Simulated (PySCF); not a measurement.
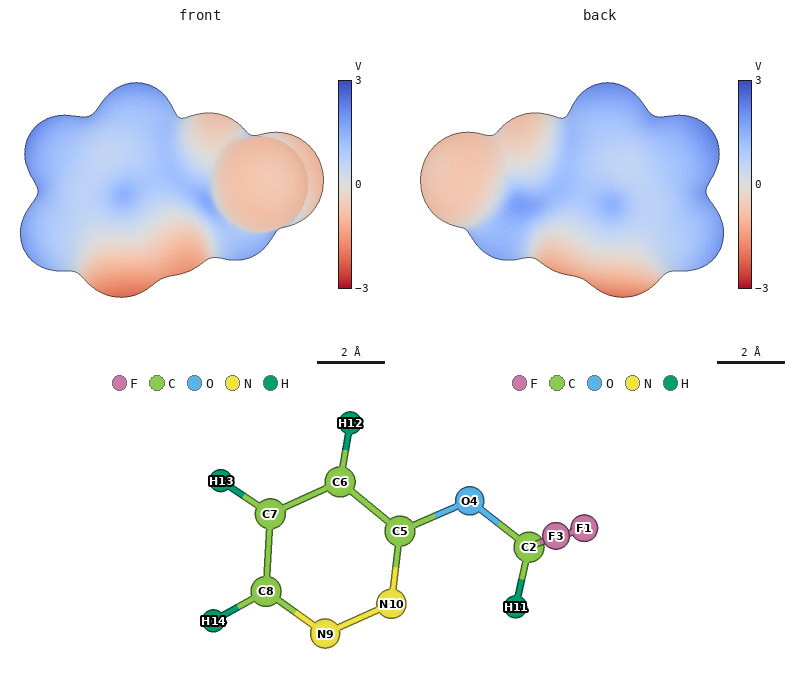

Figure 1: C5H4F2N2O (SMILES FC(F)Oc1cccnn1). The molecular electrostatic potential painted on the density surface at 0.004 e/bohr³, seen from the front and from behind; the colour scale runs from red (negative) to blue (positive). The bare structure is drawn below in the same view.

Geometry: GFN2-xTB.

Level of theory: PBE0/pcSseg-1, SCF density, gas phase, non-relativistic in PySCF 2.14.0.

```csv
atom,x (Å),y (Å),z (Å)
F,3.4302,-0.4881,-0.9993
C,2.5238,-0.2734,-0.0318
F,3.1675,0.4061,0.9388
O,1.5178,0.4941,-0.5437
C,0.2283,0.1503,-0.2662
C,-0.7819,0.9695,-0.7930
C,-2.0741,0.6017,-0.5006
C,-2.2512,-0.5451,0.2825
N,-1.2462,-1.2593,0.7334
N,-0.0191,-0.9155,0.4661
H,2.1801,-1.2373,0.3768
H,-0.5240,1.8298,-1.3882
H,-2.9193,1.1690,-0.8581
H,-3.2325,-0.9023,0.5563
```

Where is the surface potential most negative and most positive?

Answer. The most negative region (about −1.9 V) lies over N9, the most positive (about +2.1 V) over H13. N9 is a likely acceptor of a hydrogen bond.

Timing: the PBE0/pcSseg-1 NMR shielding run behind this (14 atoms in its input) took 32 s of wall time on one thread of Intel Xeon Platinum 8488C, with a peak memory of 0.83 GiB. The host was shared, so the time is rough.
